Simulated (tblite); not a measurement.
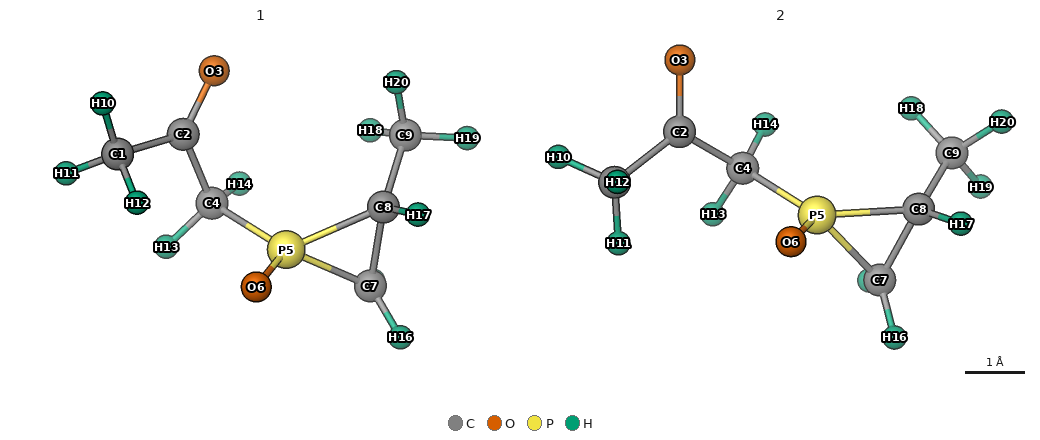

Two geometries of C$_{6}$H$_{11}$O$_{2}$P, drawn at one scale. One is the start of a relaxation, the other its converged end. Style: ball-and-stick. Shown at a tilt.

Method: GFN2-xTB geometry optimisation, gas phase (tblite 0.8.0). 

**Which of the two is the end point?**

Structure 1 is the relaxed one. An H atom moves most after the best rigid fit: 1.77 Å. Largest moves by element: H 1.77 Å, O 1.08 Å, C 0.67 Å, P 0.64 Å. Among the contacts that change: C–C 1.487 → 1.569 Å, C–P 1.792 → 1.842 Å, C–H 1.135 → 1.090 Å, C–P 1.771 → 1.808 Å. Among the angles between lasting bonds that change: C–C–P 112.6° → 103.3°, C–P–C 122.9° → 114.3°, C–C–H 105.6° → 112.8°. Groups turn about C–C by about 55°, C–P by about 45°, C–C by about 40°. The energy falls by 71.7 kJ/mol in 195 geometry steps. Cost: 1.5 s on 1 thread of Arm Neoverse V1 (shared host).
